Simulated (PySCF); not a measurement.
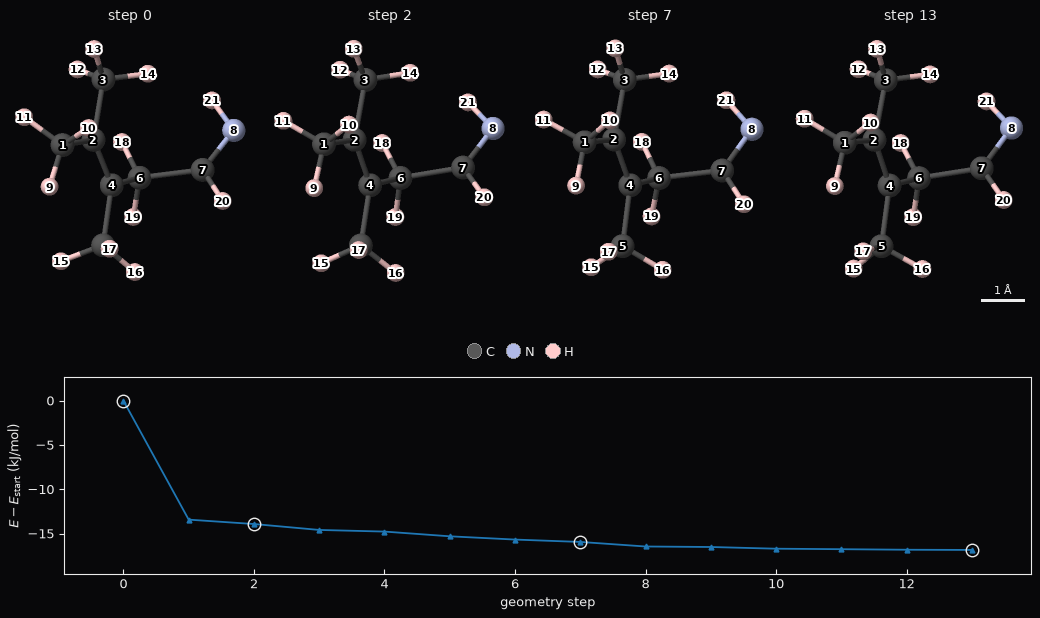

Frames of a relaxation of C$_{7}$H$_{13}$N, marked on the history of the run. The picture is a ball-and-stick view, seen from a free direction.

The start comes from GFN2-xTB. Its atoms were then displaced at random by about 0.01 Å.

All numbers below come from PBE0-D3(BJ)/def2-SVP geometry optimisation, gas phase in PySCF 2.14.0, density-fitted response routines. 

### What happens along the run?

H17 moves most after the best rigid fit: 0.63 Å. Largest moves by element: H 0.63 Å, C 0.10 Å, N 0.09 Å. Some distances before and after: C1–H9 1.058 → 1.096 Å, C3–H12 1.072 → 1.104 Å, C4–C6 1.485 → 1.516 Å, C7–H20 1.076 → 1.105 Å. Bond angles that change, for instance: C7–N8–H21 113.7° → 109.8°, C2–C4–C5 121.9° → 125.4°, H15–C5–H16 109.4° → 106.2°. Among other motions, groups turn about C4–C5 by about 35°. The energy falls by 16.8 kJ/mol in 13 geometry steps. From step 0 to 2: H17 moves most (0.26 Å), energy −13.9 kJ/mol. From step 2 to 7: H15 moves most (0.36 Å), energy −2.02 kJ/mol. From step 7 to 13: H17 moves most (0.13 Å), energy −0.90 kJ/mol.

```tsv
step	E − E(0), kJ/mol
0	0.00
1	-13.43
2	-13.92
3	-14.59
4	-14.77
5	-15.31
6	-15.68
7	-15.94
8	-16.46
9	-16.51
10	-16.71
11	-16.76
12	-16.82
13	-16.85
```

Timing: the PBE0-D3(BJ)/def2-SVP geometry optimisation behind this (21 atoms in its input) took 4.9 min of wall time on one thread of Intel Xeon at 2.7 GHz, with a peak memory of 0.84 GiB. The host was shared with other jobs.
